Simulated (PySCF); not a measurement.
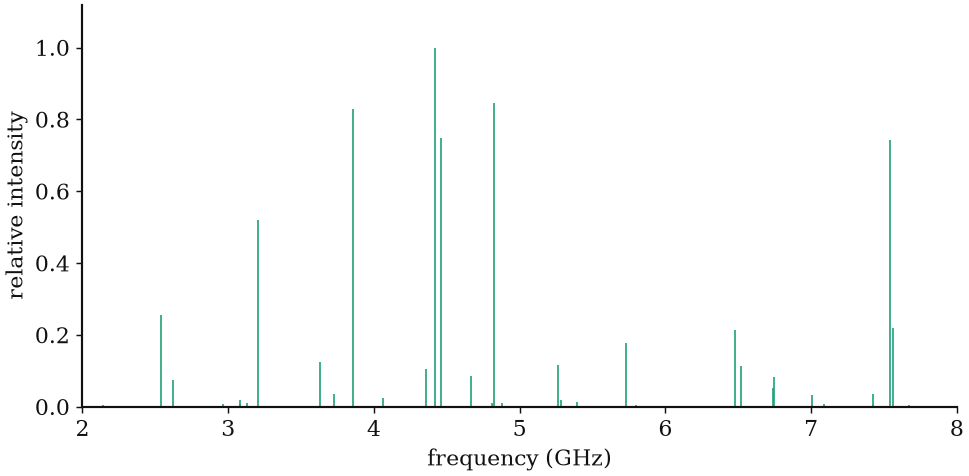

Simulated rotational absorption lines between 2 and 8 GHz at 2 K: rigid rotor with the equilibrium constants and dipole of one optimised conformer (PBE0-D3(BJ)/def2-SVP, PySCF 2.14.0), commonest isotopes; no centrifugal distortion, hyperfine structure, internal rotation or nuclear-spin weights; lines within 1 MHz of each other are summed.

### Which molecule gives this spectrum?
A. C₃H₈SeSi, SMILES [SiH3][Se]C1CC1
B. CH₉NSi₂, SMILES N[SiH2]C[SiH3]
C. C₃H₇B, SMILES BCC=C

Option B. Rotational constants A, B, C = 7.274, 2.448, 2.011 GHz, |μa|, |μb|, |μc| = 1.08, 0.31, 0.92 D.

Note: coarse grid, loose stop and no frequency check, small forces are noise and the end may be a saddle.

Run times: 3 timed runs behind this (PBE0-D3(BJ)/def2-SVP geometry optimisation; inputs of 11 to 13 atoms) needed 21 to 80 s of wall time each, on one thread of Arm Neoverse V1 or Arm Neoverse V2. The hosts were shared, so the times are rough.
